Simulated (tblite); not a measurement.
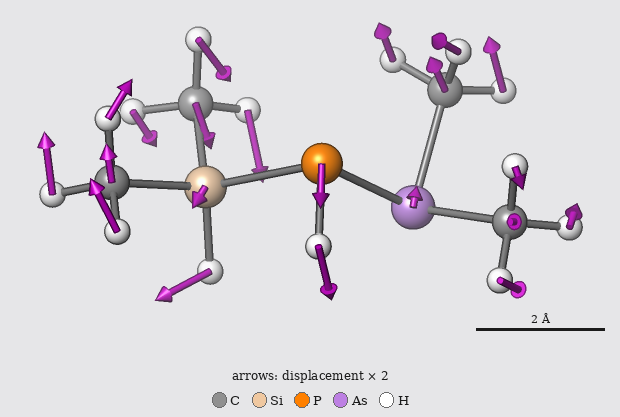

This is a relaxation of C$_{4}$H$_{14}$AsPSi. The starting structure is drawn; purple arrows show the displacements, magnified 2 times. The two geometries are superimposed by the best rigid fit.

The picture is a ball-and-stick view, seen from a free direction.

The calculation used tblite 0.8.0, GFN2-xTB geometry optimisation, gas phase. 

Q: Atoms of which element are displaced furthest, and by how much?

A: Hydrogen: up to 0.59 Å, against 0.42 Å for carbon.

Q: What did the optimiser do to the structure, and how much energy did it gain?

A: After 163 geometry steps the energy has fallen by 26.4 kJ/mol. The atom that moves furthest after the best rigid fit is an H atom (0.59 Å). Largest moves by element: H 0.59 Å, C 0.42 Å, P 0.36 Å, Si 0.21 Å, As 0.18 Å. Some distances before and after: H–P 1.451 → 1.392 Å, P–Si 2.210 → 2.263 Å, C–Si 1.860 → 1.908 Å, C–H 1.120 → 1.085 Å. Bond angles that change, for instance: Si–P–As 94.5° → 98.1°, P–As–C 93.2° → 96.4°, Si–C–H 108.6° → 111.5°. Among other motions, groups turn about P–Si by about 30°.

Time and hardware: the GFN2-xTB geometry optimisation behind this (21 atoms in its input) took 1.2 s (wall time) on one thread of Arm Neoverse V2, with a peak memory of 0.18 GiB. The host was shared with other jobs, which can slow a run.
